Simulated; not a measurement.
# Atoms in Au₂S

Au₂S in the tetragonal space group I4mm, with a = 4.582 Å and c = 6.428 Å. This is the relaxed structure, by PBE.

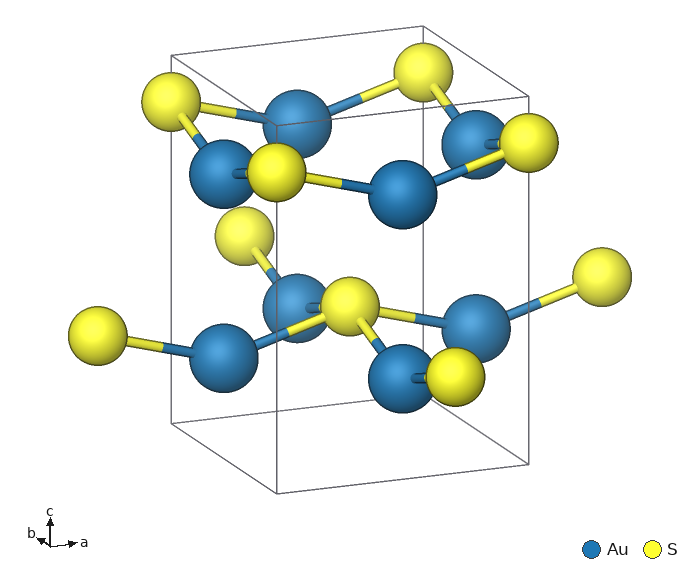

Thin lines mark the conventional cell. Atoms beyond the cell are drawn where they complete the neighbours of those inside.

Each Au has two S neighbours, 2.38 Å away. Each S is bound to four Au. The bonds drawn link the atoms into layers; none run from one layer to the next.

The conventional cell holds 2 formula units in 134.9 Å³, which makes a density of 10.48 g/cm³. This arrangement was built for the calculation; it isn't taken from a measured crystal.

Run time: 24 s on 4 threads of Arm Neoverse V1, shared host (cell relaxation, PBE, Au2S, 3 atoms, k-mesh 8×8×8, cutoff 420 eV).
